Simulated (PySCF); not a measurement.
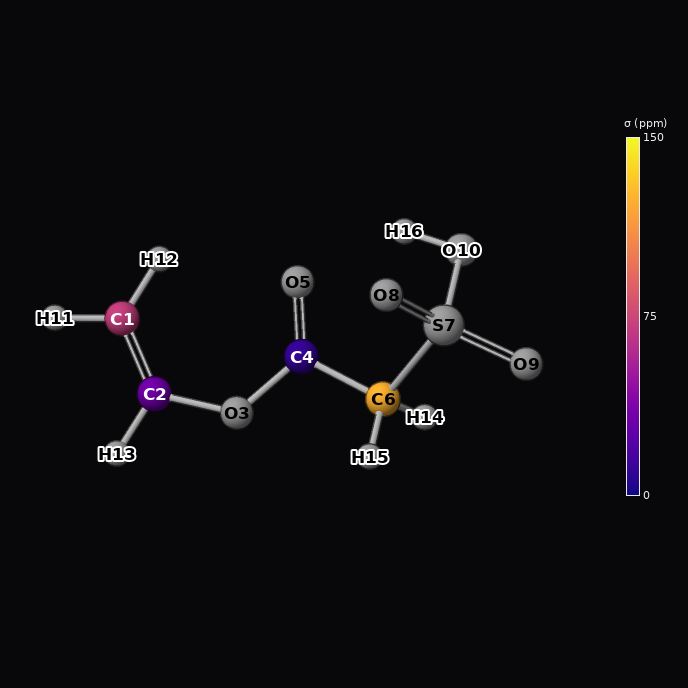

Atoms are coloured by their isotropic NMR shieldings (C only, the others grey). The computed structure is the end point of a PBE0-D3(BJ)/def2-SVP optimisation. No frequency run is at hand to confirm it as a minimum. Level of theory: GIAO PBE0/pcSseg-1 NMR shielding, non-relativistic, IEF-PCM dichloromethane (PySCF 2.14.0).

Give the isotropic NMR shieldings of the C atoms atom by atom.

| atom | σ (ppm) |
| --- | --- |
| C1 | 71.4 |
| C2 | 32.5 |
| C4 | 11.3 |
| C6 | 124.0 |

The PBE0/pcSseg-1 NMR shielding run behind this (16 atoms in its input) needed 83 s of wall time on one thread (processor not recorded).
